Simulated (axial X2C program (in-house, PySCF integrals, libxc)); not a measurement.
**Relativistic diatomic calculation, with input and output: FrC**

System: FrC, single determinant with Ω = 1/2 (not the lowest found).
Method: PBE0, two-component X2C with atomic mean-field Coulomb and Gaunt terms, Fr dyall-cv3z, C dyall-v3z (cores contracted) (axial X2C program (in-house, PySCF integrals, libxc)).

Key numbers:

| quantity | value |
| --- | --- |
| outcome | converged |
| bond length rₑ | 2.767 Å |
| ωₑ | 288.2 cm⁻¹ |
| energy at the minimum | −24318.48890 hartree |
| depth below the fragments | 1.60 eV |
| hardware | 1 thread of Arm Neoverse V1, 24 GiB of memory available, shared host |
| wall time | 11 s |
| peak memory | 0.91 GiB |

Remarks:

Caveats: 9 of the 10 points asked for were kept.

The input:
```
{"zs": [87, 6], "q": 0, "bas": ["dyall-cv3z", "dyall-v3z"], "levels": ["PBE0", "HF", "B3LYP"], "cc": true, "r0": 2.85, "thr": -2.0, "nmax": 90, "npts": 10, "nst": 2, "ntry": 6}
```

The line is the task of a batch: nuclear charges, charge, bases, the levels to run, a first guess of the distance and further settings. This report covers PBE0 with spin-orbit coupling. The log is that of the reference distance 2.771 Å, started from orbitals converged before.

Launched within a batch (the task file carries these settings):
```bash
python <driver script> task.json out
```

The program's output:
```
two-component X2C + atomic mean field  PBE0
basis functions 223  fitting functions 1182  grid points 5083
iter        total energy     max residual
   1     -24318.488898906     2.63e-05
   2     -24318.488898906     2.51e-06
converged
one-electron -33294.88067912  Coulomb 9345.89048412  exact exchange -109.35454917  xc functional -334.85577036  nuclear repulsion 99.68621584  atomic mean-field constant -24.97460022
```

The points of the curve:

```tsv
R (Å)	E (hartree)	dipole (D; origin at the first atom, positive when the second is positive)	highest filled (eV)	lowest empty (eV)
2.411	−24318.476848	−6.31	−3.70	−1.03
2.522	−24318.483856	−6.96	−3.74	−1.10
2.605	−24318.486893	−7.42	−3.74	−1.15
2.688	−24318.488467	−7.85	−3.73	−1.20
2.771	−24318.488899	−8.27	−3.70	−1.25
2.868	−24318.488313	−8.71	−3.66	−1.30
2.965	−24318.486875	−9.11	−3.61	−1.35
3.090	−24318.484196	−9.55	−3.54	−1.41
3.242	−24318.480207	−9.95	−3.46	−1.48
```

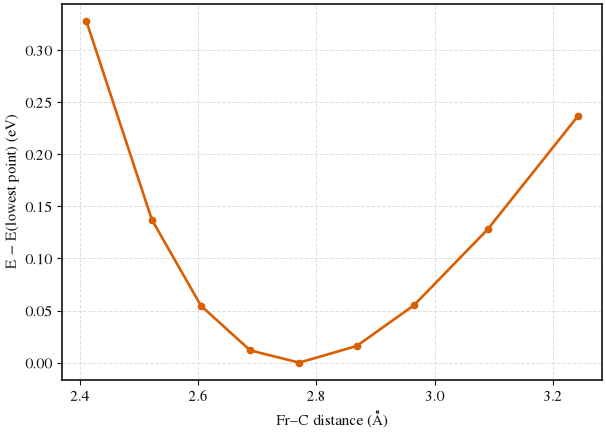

Figure 1. Energy at 9 bond lengths, for one set of occupations held fixed; the line joins the points. A polynomial of degree 6 through 9 points gives rₑ = 2.767 Å, ωₑ = 288.2 cm⁻¹, ωₑxₑ = 1.9 cm⁻¹ and Bₑ = 0.1934 cm⁻¹. The minimum lies 1.60 eV below Fr + C, each computed as one determinant at the same level.

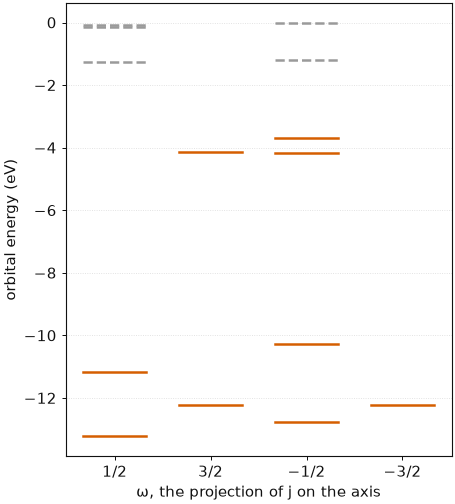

Figure 2. Orbital energies near the frontier at 2.77 Å, filled (solid) and empty (dashed). The highest filled spinor (−1/2; 79 % C p, 8 % Fr s) lies at −3.70 eV, the lowest empty one (1/2; 80 % Fr s, 11 % Fr p) at −1.25 eV.
